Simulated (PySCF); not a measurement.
C$_{4}$H$_{6}$ClO$_{2}$Si: EPR calculation

The run: EPR calculation of C$_{4}$H$_{6}$ClO$_{2}$Si, multiplicity 2. Method and program: UKS B3LYP, pcH-1 on C Cl H O Si, non-relativistic, mean-field spin-orbit, GIAO (PySCF 2.14.0).

It belongs to a series of runs on one base structure; here: H removed from sp2 C.

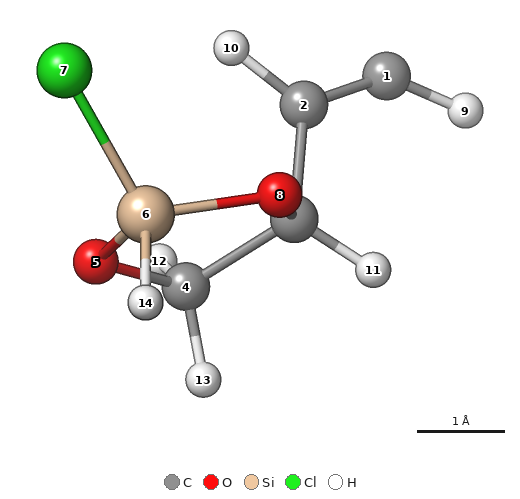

The structure as given in the input (ball-and-stick view, seen at a tilt; atoms are numbered from 1 in the order of the input).

The input:
```
{"job": {"kind": "epr", "basis": "pcH-1"}, "charge": 0, "multiplicity": 2}
C      2.729753     0.606854     0.040515
C      1.462980     0.630264    -0.184446
C      0.404872    -0.237240     0.506327
C     -0.281968    -1.154621    -0.533866
O     -1.467173    -0.530058    -0.936958
Si    -1.964439     0.572511     0.166314
Cl    -2.393030     2.302600    -0.709848
O     -0.587449     0.582758     1.052986
H      3.431953     0.093299     0.653743
H      1.014956     1.305438    -0.904489
H      0.862213    -0.816873     1.312374
H      0.349813    -1.316419    -1.409692
H     -0.524726    -2.120192    -0.078856
H     -3.038434     0.081207     1.003730
```

The first line tells a small driver script what to run in PySCF; the rest is the geometry in Å.

Hardware: 1 CPU thread, shared host.

Launch command:
```bash
OMP_NUM_THREADS=1 python <driver script> task.json out
```

What the program printed:
```
UKS, coarse grid
  cycle   1  E = -1056.03072055  |g| = 7.29e-01
  cycle   2  E = -1055.76717312  |g| = 1.13e+00
  cycle   3  E = -1056.20749800  |g| = 9.79e-02
  cycle   4  E = -1056.21072681  |g| = 4.63e-02
  cycle   5  E = -1056.21173947  |g| = 1.15e-02
  cycle   6  E = -1056.21180021  |g| = 7.81e-03
  cycle   7  E = -1056.21183866  |g| = 2.15e-03
  cycle   8  E = -1056.21185009  |g| = 1.22e-03
  cycle   9  E = -1056.21185428  |g| = 5.57e-04
UKS, final grid
  cycle   1  E = -1056.21185900  |g| = 5.56e-04
  cycle   2  E = -1056.21185904  |g| = 7.35e-04
  cycle   3  E = -1056.21185931  |g| = 1.69e-04
  cycle   4  E = -1056.21185935  |g| = 1.19e-04
  cycle   5  E = -1056.21185939  |g| = 4.12e-05
  cycle   6  E = -1056.21185939  |g| = 1.44e-05
E = -1056.21185939 Eh   <S^2> = 0.7588 (exact 0.7500)
g shifts (ppm)      1          2          3
  rmc          -150       -150       -150
  gc             34          6        -35
  oz_so        -309        -25        537
  total        -425       -169        352
hyperfine (MHz)  atom isotope    a_iso     a_fc   dipolar eigenvalues
    0   13C     311.14     311.27    -81.36    -60.03    141.40
    1   13C     -23.12     -23.12    -19.14      2.02     17.12
    2   13C      94.61      94.61     -9.12     -8.47     17.59
    3   13C      -3.07      -3.07     -0.75     -0.59      1.34
    4   17O      -0.06      -0.06     -0.60      0.27      0.34
    5  29Si      -2.40      -2.40     -0.63      0.26      0.37
    6  35Cl       0.23       0.23     -0.09     -0.07      0.16
    7   17O      -1.51      -1.51     -3.08      1.28      1.80
    8    1H      32.85      32.85    -32.53     -6.58     39.11
    9    1H     115.41     115.41     -6.15     -5.26     11.41
   10    1H      -6.92      -6.92     -6.07     -1.17      7.24
   11    1H       0.49       0.48     -1.60     -1.34      2.94
   12    1H       4.43       4.42     -1.10     -0.85      1.95
   13    1H       0.55       0.55     -0.48     -0.41      0.89
```

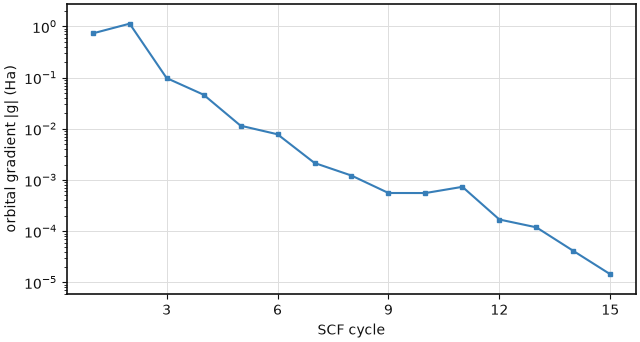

Convergence of the self-consistent field: orbital gradient |g| against the SCF cycle. All cycles printed in the log are drawn one after another.

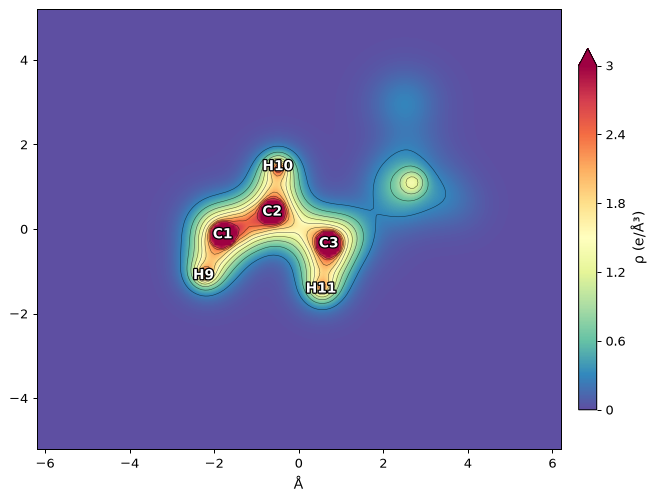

Total electron density on the plane of atoms C3, C2 and H10. Atoms in the plane: C and H. C–C (1.29 Å): ρ at the midpoint is about 2.5 e/Å³. C–H (1.06 Å): ρ is about 2.1 e/Å³ halfway.

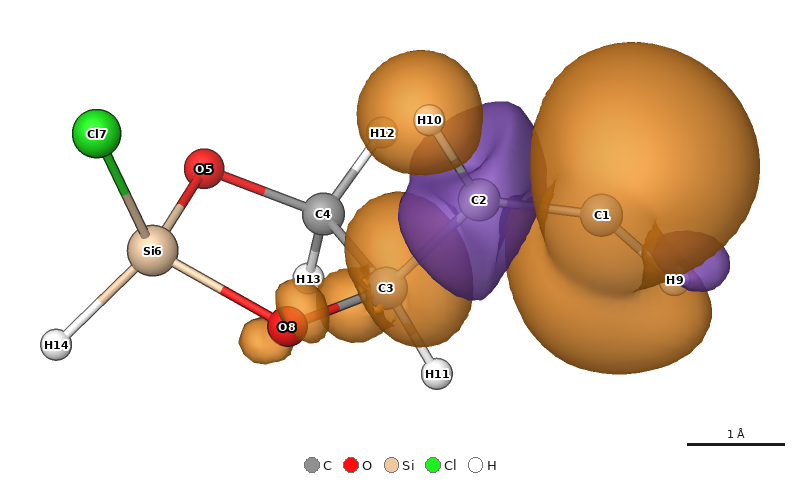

Isosurfaces of the spin density at +0.008 (orange) and −0.008 e/Å³ (purple), seen from the side. The unpaired spin (1 electron) lies mostly on C1 (about 0.8), in electrons by Hirshfeld's partition.

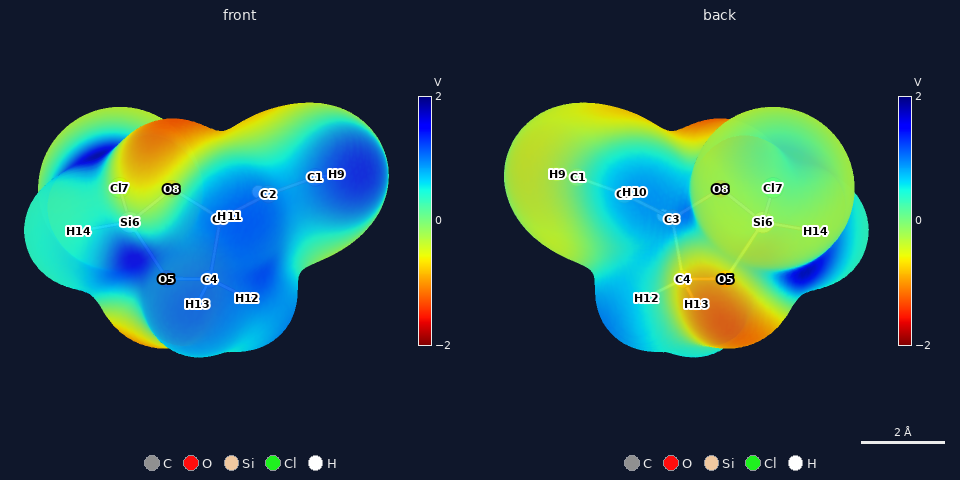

The electrostatic potential painted on the density surface at 0.002 e/bohr³, seen at a tilt and from behind; the colour scale runs from red (negative) to blue (positive).

Key numbers:

```json
{"quantity": "outcome", "value": "converged"}
{"quantity": "total energy", "value": "−1056.211859 hartree"}
{"quantity": "⟨S²⟩", "value": "0.759"}
{"quantity": "isotropic g", "value": "2.0022"}
{"quantity": "wall time", "value": "1.7 min"}
{"quantity": "peak memory", "value": "0.98 GiB"}
```

Hardware used: one thread of Arm Neoverse V2. The machine was shared with other jobs.
